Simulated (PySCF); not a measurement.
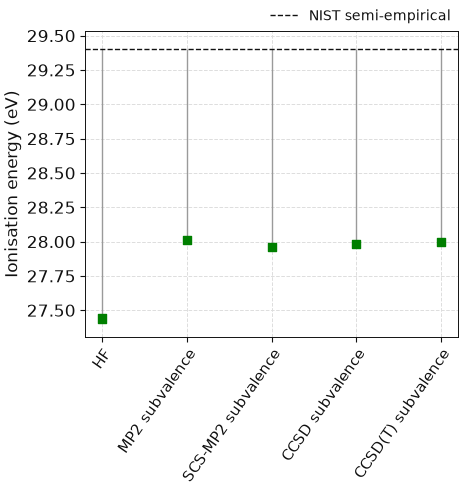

The ionisation energy of an atom or ion with 84 electrons in the configuration [Xe] 4f¹⁴ 5d¹⁰ 6s² 6p⁴ by several methods. PySCF, aug-cc-pwCVDZ-PP with a 60-electron core potential, unrestricted single determinants, no spin-orbit coupling. Methods marked “subvalence” freeze no core electrons.

Q: Which atom or ion is it?

A: Rn²⁺. The values run from 27.440 eV (HF) to 28.009 eV (MP2 subvalence). The NIST semi-empirical value is 29.4 ± 1 eV, too uncertain to rank the methods.

Limits of the model: spin-orbit shift not estimated.
